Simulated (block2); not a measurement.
# H2O (SMILES O): DMRG/STO-3G

Aim: the vertical singlet–triplet gap of H2O at DMRG/STO-3G, from 2 runs. 

Program for the calculation: block2 0.5.4.

5 further runs of the same task are left out: 1 that didn't finish, 4 set aside as unsound or not needed.

**1. The molecule**

H2O: 3 atoms, total charge 0, spin state singlet. SMILES: `O`. The coordinates come from a PBE0-D4/def2-TZVP relaxation.

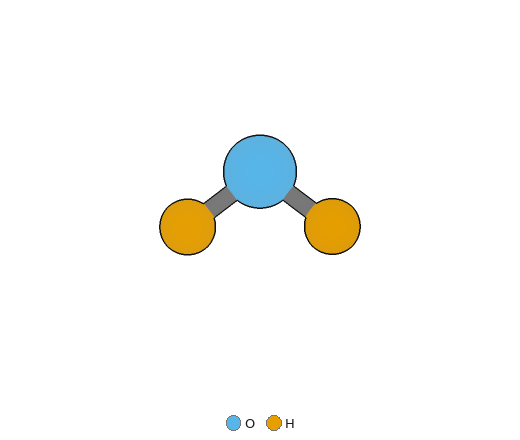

Viewed from a chosen angle; oxygen blue, hydrogen amber.

**2. The energy at DMRG/STO-3G**

integrals.py reads:

```python
from pyscf import ao2mo, cc, dft, gto, mcscf, mp, scf
from pyscf.tools import fcidump

geom = """
O     -0.302700     0.200200    -0.140600
H      0.466500     0.548400     0.315300
H     -0.163800    -0.748600    -0.174700
"""
mol = gto.M(
    atom=geom,
    basis="sto-3g",
    verbose=4,
    max_memory=2000,
)
print("basis functions = %d" % (mol.nao))
mf = scf.RHF(mol)
mf.conv_tol = 1e-10
mf.max_cycle = 200
mf.kernel()
if not mf.converged:
    mf = mf.newton().run(mf.mo_coeff, mf.mo_occ)
print(f"reference energy = {mf.e_tot:.10f}")
ref = mf
pt = mp.MP2(ref, frozen=1).run()
mycc = cc.CCSD(ref, frozen=1)
mycc.max_cycle = 150
mycc.kernel()
print(f"E(MP2) = {pt.e_tot:.10f}")
if mycc.converged:
    print("E(CCSD) = %.10f" % (mycc.e_tot))
    print(f"CCSD(T) total energy = {mycc.e_tot + mycc.ccsd_t():.10f}")
    print("T1 = %.4f" % (mycc.get_t1_diagnostic()))
ks = dft.RKS(mol, xc="b3lyp").set(conv_tol=1e-9, verbose=3).run()
if ks.converged:
    print("E(B3LYP) = %.8f" % (ks.e_tot))
ks = dft.RKS(mol, xc="camb3lyp").set(conv_tol=1e-9, verbose=3).run()
if ks.converged:
    print(f"E(CAM-B3LYP) = {ks.e_tot:.8f}")
ks = dft.RKS(mol, xc="m06l").set(conv_tol=1e-9, verbose=3).run()
if ks.converged:
    print("E(M06-L) = %.8f" % (ks.e_tot))
ks = dft.RKS(mol, xc="revpbe").set(conv_tol=1e-9, verbose=3).run()
if ks.converged:
    print("E(revPBE) = %.8f" % (ks.e_tot))
occ_no, mo = mcscf.addons.make_natural_orbitals(cc.CCSD(mf, frozen=1).run())
mf.mo_coeff = mo
cas = mcscf.CASCI(mf, 6, 8)
h1, ecore = cas.get_h1eff()
fcidump.from_integrals("FCIDUMP", h1, cas.get_h2eff(), 6, 8, nuc=ecore, ms=0)
ci = mcscf.CASCI(mf, 6, (4, 4))
ci.fix_spin_(ss=0)
ci.fcisolver.conv_tol = 1e-10
ci.fcisolver.max_cycle = 200
ci.kernel()
print(f"E(FCI) = {ci.e_tot:.10f}")
```

block.conf reads:

```
sym c1
orbitals FCIDUMP
nelec 8
spin 0
irrep 1
schedule
0 12 1E-08 1E-03
4 25 1E-08 1E-04
8 50 1E-08 1E-04
10 100 1E-08 1E-05
14 100 1E-09 0.0
end
maxiter 20
sweep_tol 1E-06
fiedler
mem 2g
num_thrds 1
prefix ./tmp
outputlevel 1
```

On the command line:

```
$ python integrals.py && block2main block.conf
```

What it wrote:

```text
$ python integrals.py

[INPUT] verbose = 4
[INPUT] num. atoms = 3
[INPUT] num. electrons = 10
[INPUT] charge = 0
[INPUT] spin (= nelec alpha-beta = 2S) = 0
[INPUT] symmetry False subgroup None
[INPUT] Mole.unit = angstrom
[INPUT] Symbol           X                Y                Z      unit          X                Y                Z       unit  Magmom
[INPUT]  1 O     -0.302700000000   0.200200000000  -0.140600000000 AA   -0.572020097906   0.378323170138  -0.265695493114 Bohr   0.0
[INPUT]  2 H      0.466500000000   0.548400000000   0.315300000000 AA    0.881557237110   1.036325806711   0.595830647075 Bohr   0.0
[INPUT]  3 H     -0.163800000000  -0.748600000000  -0.174700000000 AA   -0.309537139204  -1.414648976849  -0.330135153962 Bohr   0.0

[... 45 lines left out ...]
reference energy = -74.9630719391
[... 31 lines left out ...]
CCSD converged
[... 15 lines left out ...]
converged SCF energy = -75.3127291698811
[... 21 lines left out ...]
converged SCF energy = -75.3054027008948
[... 25 lines left out ...]
Init t2, MP2 energy = -74.9985804172235  E_corr(MP2) -0.0355084781469792
[... 20 lines left out ...]
sorting_mo_energy = False
[... 50 lines left out ...]
integral sym error =            0
[... 42 lines left out ...]
Sweep =    9 | Direction = backward | Bond dimension =   50 | Noise =  1.00e-04 | Dav threshold =  1.00e-08
Time elapsed =      0.834 | E =     -75.0126825624 | DE = 0.00e+00 | DW = 3.67806e-15

Sweep =   10 | Direction =  forward | Bond dimension =  100 | Noise =  1.00e-05 | Dav threshold =  1.00e-08
Time elapsed =      0.896 | E =     -75.0126825624 | DE = -3.55e-15 | DW = 7.15578e-15

Sweep =   11 | Direction = backward | Bond dimension =  100 | Noise =  1.00e-05 | Dav threshold =  1.00e-08
Time elapsed =      0.972 | E =     -75.0126825624 | DE = 0.00e+00 | DW = 1.71465e-14

Sweep =   12 | Direction =  forward | Bond dimension =  100 | Noise =  1.00e-05 | Dav threshold =  1.00e-08
Time elapsed =      1.037 | E =     -75.0126825624 | DE = 1.07e-14 | DW = 7.14235e-15

Sweep =   13 | Direction = backward | Bond dimension =  100 | Noise =  1.00e-05 | Dav threshold =  1.00e-08
Time elapsed =      1.111 | E =     -75.0126825624 | DE = 3.55e-15 | DW = 1.71465e-14

Sweep =   14 | Direction =  forward | Bond dimension =  100 | Noise =  0.00e+00 | Dav threshold =  1.00e-09
Time elapsed =      1.167 | E =     -75.0126825624 | DE = -3.55e-15 | DW = 7.32829e-15

Final canonical form =  LLLLLC 4
DMRG Energy =  -75.012682562421830
```

It took 8.5 s on 1 thread of Intel Xeon at 2.50GHz (Skylake/Cascade Lake), shared host; peak memory 0.17 GiB.

**3. The triplet: a single-point energy at DMRG/STO-3G**

integrals.py reads:

```python
from pyscf import ao2mo, cc, dft, gto, mcscf, mp, scf
from pyscf.tools import fcidump

geom = "mol.xyz"
mol = gto.M(
    atom=geom,
    basis="sto-3g",
    charge=0,
    spin=2,
    verbose=3,
)
print("basis functions                = %d" % (mol.nao))
mf = scf.ROHF(mol)
mf.conv_tol = 1e-10
mf.max_cycle = 200
mf.kernel()
if not mf.converged:
    mf = mf.newton().run(mf.mo_coeff, mf.mo_occ)
print("E(HF)                          = %.10f" % (mf.e_tot))
# single-reference ladder for comparison
ref = scf.UHF(mol).run(mf.make_rdm1(), conv_tol=1e-10)
pt = mp.MP2(ref, frozen=1).run()
mycc = cc.CCSD(ref, frozen=1)
mycc.max_cycle = 150
mycc.kernel()
print("E(MP2)                         = %.10f" % (pt.e_tot))
if mycc.converged:
    print(f"E(CCSD)                        = {mycc.e_tot:.10f}")
    print("E(CCSD(T))                     = %.10f" % (mycc.e_tot + mycc.ccsd_t()))
# a few density functionals on the same geometry and basis
ks = dft.UKS(mol, xc="b3lyp").set(conv_tol=1e-9, verbose=3).run(mf.make_rdm1())
if ks.converged:
    print(f"E(B3LYP)                       = {ks.e_tot:.8f}")
ks = dft.UKS(mol, xc="camb3lyp").set(conv_tol=1e-9, verbose=3).run(mf.make_rdm1())
if ks.converged:
    print("E(CAM-B3LYP)                   = %.8f" % (ks.e_tot))
ks = dft.UKS(mol, xc="m06l").set(conv_tol=1e-9, verbose=3).run(mf.make_rdm1())
if ks.converged:
    print(f"E(M06-L)                       = {ks.e_tot:.8f}")
ks = dft.UKS(mol, xc="revpbe").set(conv_tol=1e-9, verbose=3).run(mf.make_rdm1())
if ks.converged:
    print("E(revPBE)                      = %.8f" % (ks.e_tot))
# rotate to MP2 natural orbitals
occ_no, mo = mcscf.addons.make_natural_orbitals(mp.MP2(mf.to_uhf(), frozen=1).run())
mf.mo_coeff = mo
# FCIDUMP for the DMRG program
cas = mcscf.CASCI(mf, 6, 8)
h1, ecore = cas.get_h1eff()
fcidump.from_integrals("FCIDUMP", h1, cas.get_h2eff(), 6, 8, nuc=ecore, ms=2)
# exact diagonalisation in the same space
ci = mcscf.CASCI(mf, 6, (5, 3))
ci.fix_spin_(ss=2)
ci.fcisolver.conv_tol = 1e-10
ci.fcisolver.max_cycle = 200
ci.kernel()
print("E(FCI)                         = %.10f" % (ci.e_tot))
```

block.conf reads:

```
sym c1
orbitals FCIDUMP
nelec 8
spin 2
irrep 1
schedule
0 12 1E-07 1E-03
4 25 1E-07 1E-04
6 50 1E-07 1E-04
9 100 1E-07 1E-05
11 100 1E-08 0.0
end
maxiter 17
sweep_tol 1E-06
gaopt default
mem 2g
num_thrds 1
prefix ./tmp
outputlevel 1
onepdm
```

On the command line:

```
$ python integrals.py && block2main block.conf
```

What it wrote:

```text
$ python integrals.py
basis functions                = 7
converged SCF energy = -74.5820038696015
E(HF)                          = -74.5820038696
converged SCF energy = -74.5835834134533  <S^2> = 2.0054421  2S+1 = 3.0036259
E(UMP2) = -74.6041628014016  E_corr = -0.0205793879482939
E(SCS-UMP2) = -74.6075204739905  E_corr = -0.0239370605371608
E(UCCSD) = -74.61724040907009  E_corr = -0.03365699561677205
E(MP2)                         = -74.6041628014
E(CCSD)                        = -74.6172404091
UCCSD(T) correction = -0.000136711767857023
E(CCSD(T))                     = -74.6173771208

WARN: HOMO 0.206621038083587 >= LUMO -0.0657589203000685

WARN: HOMO 0.208962395742446 >= LUMO -0.0581912503391874

WARN: HOMO 0.208099267743214 >= LUMO -0.0610739960733774

WARN: HOMO 0.208114751307816 >= LUMO -0.0608567832270545

WARN: HOMO 0.208114762870933 >= LUMO -0.0608438707877986

[... 7 lines left out ...]
WARN: HOMO 0.147036323040371 >= LUMO 0.00646398437312767
[... 7 lines left out ...]
WARN: HOMO 0.14813534989566 >= LUMO 0.0114390524550829
[... 8 lines left out ...]
WARN: HOMO 0.256097380506848 >= LUMO -0.0882645875493618
[... 7 lines left out ...]
WARN: HOMO 0.25867807927208 >= LUMO -0.0837874956204046
[... 8 lines left out ...]
WARN: HOMO 0.256334732221339 >= LUMO -0.117819028027381
[... 7 lines left out ...]
WARN: HOMO 0.257785563646486 >= LUMO -0.114583880943279
[... 46 lines left out ...]
integral sym error =            0
[... 48 lines left out ...]
Sweep =   11 | Direction = backward | Bond dimension =  100 | Noise =  0.00e+00 | Dav threshold =  1.00e-08
Time elapsed =      0.829 | E =     -74.6174574491 | DE = -3.42e-08 | DW = 8.84635e-15

Final canonical form =  CRRRRR 0
DMRG Energy =  -74.617457449112266
npdm string = ['(C+D)0']

Build NPDM MPO | Nsites =     6 | Nmaxops =  2 | SymbolFree = T | Cutoff = 0.00e+00
 Site =     0 /     6 .. L =        4 R =        1 M =            0 Tmid = 0.000 T = 0.000
 Site =     1 /     6 .. L =        4 R =       11 M =           11 Tmid = 0.000 T = 0.000
 Site =     2 /     6 .. L =        4 R =        9 M =            9 Tmid = 0.000 T = 0.000
 Site =     3 /     6 .. L =        4 R =        7 M =            7 Tmid = 0.000 T = 0.000
 Site =     4 /     6 .. L =        4 R =        5 M =            5 Tmid = 0.000 T = 0.000
 Site =     5 /     6 .. L =        1 R =        4 M =            4 Tmid = 0.000 T = 0.000
Ttotal =      0.000

Expectation | Direction =  forward | BRA bond dimension =   43 | KET bond dimension =   43
Time elapsed =      0.069
NPDM Sorting | Nsites =     6 | Nmaxops =  2 | DotSite = 2 | SymbolFree = T | Compressed = T | LowMem = F | Mem = 288 B
Ttotal =      0.000

DMRG OCC =   1.999 1.988 1.975 0.999 1.000 0.040
```

Wall time 11 s (1 thread of Intel Xeon at 2.50GHz (Skylake/Cascade Lake), shared host); peak memory 0.18 GiB.

**4. Outcome**

Level: DMRG/STO-3G, 1 core orbital frozen.

| quantity | value |
| --- | --- |
| run 1, DMRG/STO-3G: total energy | -75.01268 Eh |
| run 1, DMRG/STO-3G: T1 diagnostic of the CCSD step | 0.005 |
| triplet: total energy | -74.61746 Eh |
| vertical energy of the triplet above the singlet | 10.755 eV |

In words: At this shape the triplet lies 10.75 eV (248 kcal/mol) above the singlet. In a minimal basis such a difference can be off by several eV, whatever the method.
